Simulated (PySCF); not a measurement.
**C$_{5}$H$_{9}$AlO: density, localisation and related maps**

| atom | x (Å) | y (Å) | z (Å) |
| --- | --- | --- | --- |
| C | 3.1799 | -1.7701 | 0.8156 |
| C | 2.7297 | -0.7191 | 0.4179 |
| Al | 1.9893 | 0.9650 | -0.2230 |
| O | 0.3838 | 1.2424 | -0.4358 |
| C | -1.0084 | 1.3149 | -0.5210 |
| C | -1.6829 | 0.3741 | 0.4784 |
| C | -1.3910 | -1.0884 | 0.1697 |
| H | 3.5806 | -2.6830 | 1.1619 |
| H | 2.8697 | 2.1550 | -0.5805 |
| H | -1.3147 | 1.0492 | -1.5405 |
| H | -1.3199 | 2.3476 | -0.3216 |
| H | -1.3172 | 0.6170 | 1.4789 |
| H | -2.7588 | 0.5577 | 0.4495 |
| H | -1.8485 | -1.7334 | 0.9156 |
| H | -0.3154 | -1.2629 | 0.1736 |
| H | -1.7839 | -1.3570 | -0.8089 |

Geometry: GFN2-xTB.

Method: PBE0/pcSseg-1, SCF density, gas phase, non-relativistic in PySCF 2.14.0.

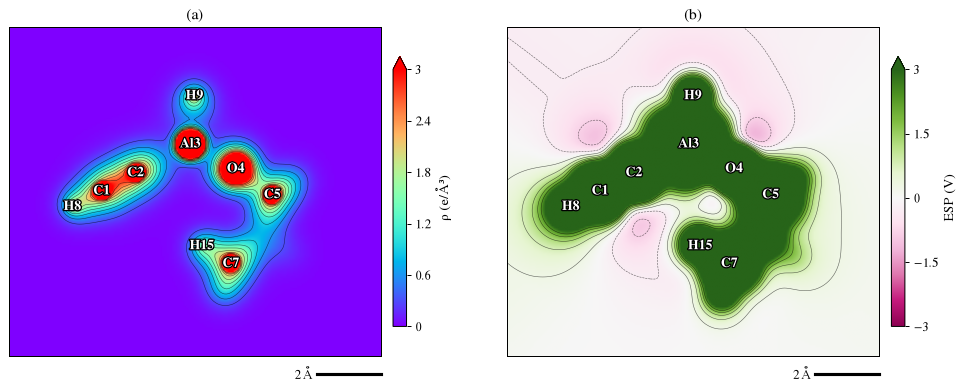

Figure 1. (a) electron density; (b) electrostatic potential on the plane of atoms O4, Al3 and H9.

What does the map show?

- The section cuts through C, Al, O and H sites.
- C–C (1.21 Å): the density is about 2.7 e/Å³ at the midpoint.
- C–O (1.40 Å): ρ is about 2.1 e/Å³ halfway, with its minimum of 1.7 e/Å³ about 0.5 Å from C.
- Al–O (1.64 Å): ρ at the midpoint is about 0.87 e/Å³.
- C–Al (1.95 Å): ρ at the midpoint is about 0.68 e/Å³.
- C–H (1.06 Å): the density is about 2.1 e/Å³ at the midpoint.
- In this plane, outside the dense part of the molecule, the potential is most negative (−1.2 V) near O4.

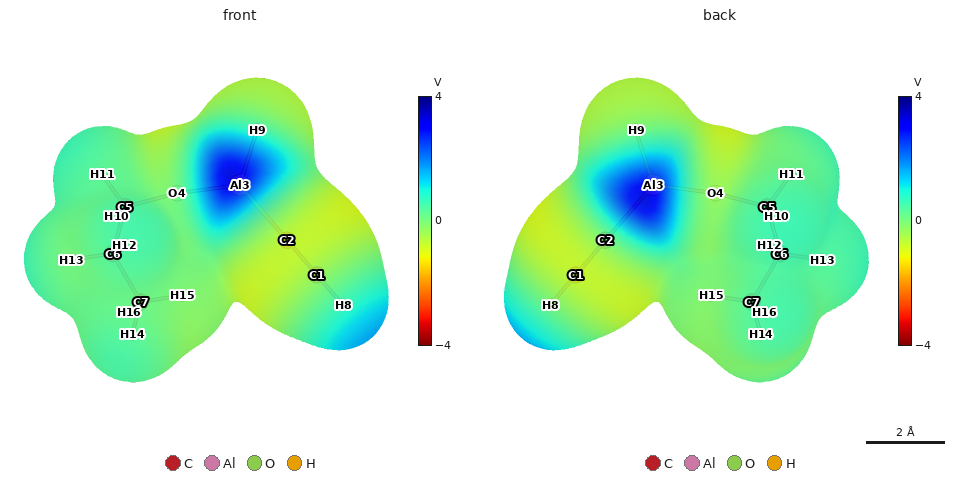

Figure 2. The electrostatic potential painted on the density surface at 0.002 e/bohr³, seen from the front and from behind; red is negative and blue positive.

Which sites attract a positive test charge, and which a negative one?

A positive charge is drawn to the negative regions and a negative charge to the positive ones. The most negative region (about −0.9 V) lies over C1, C2 and O4, the most positive (about +3.1 V) over Al3.

What dipole moment does the calculation give?

Its dipole moment is 1.20 D.

Run time: the PBE0/pcSseg-1 NMR shielding run behind this (16 atoms in its input) took 27 s of wall time on one thread of Arm Neoverse V2, with a peak memory of 0.79 GiB. The host was shared with other jobs, which can slow a run.
